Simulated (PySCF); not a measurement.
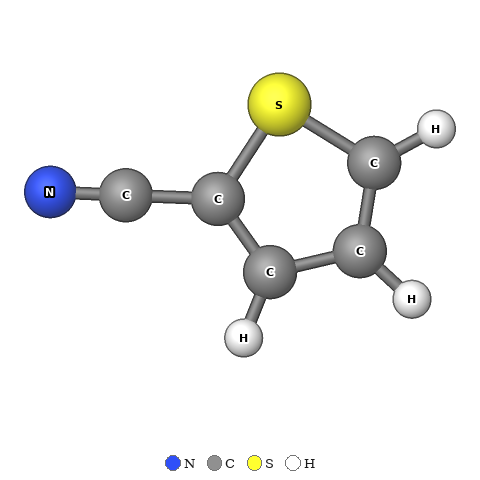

Structure of C₅H₃NS, SMILES N#Cc1cccs1.

Simulated rotational absorption lines between 26 and 40 GHz at 3 K: rigid rotor with the equilibrium constants and dipole of one optimised conformer (PBE0-D3(BJ)/def2-SVP, PySCF), commonest isotopes; no centrifugal distortion, hyperfine structure, internal rotation or nuclear-spin weights; lines within 1 MHz of each other are summed. Lines of different type are drawn apart.

Question: What are the rotational constants, and what kind of rotor is it?

Answer: Rotational constants A, B, C = 5.386, 1.815, 1.357 GHz; Ray's κ = −0.77, an asymmetric top on the prolate side.

Question: Which dipole components drive the lines?

Answer:
|μa|, |μb|, |μc| = 4.56, 0.73, 0.00 D; a-type lines carry 97 % of the intensity in this range.

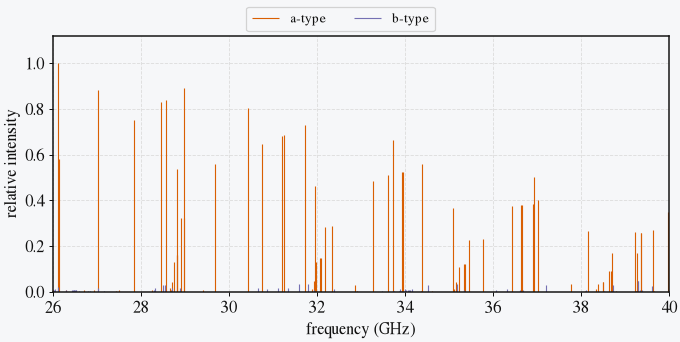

Note: coarse grid, loose stop and no frequency check, small forces are noise and the end may be a saddle.

Cost: the PBE0-D3(BJ)/def2-SVP geometry optimisation behind this (10 atoms in its input) needed 24 s of wall time on one thread (processor not recorded).
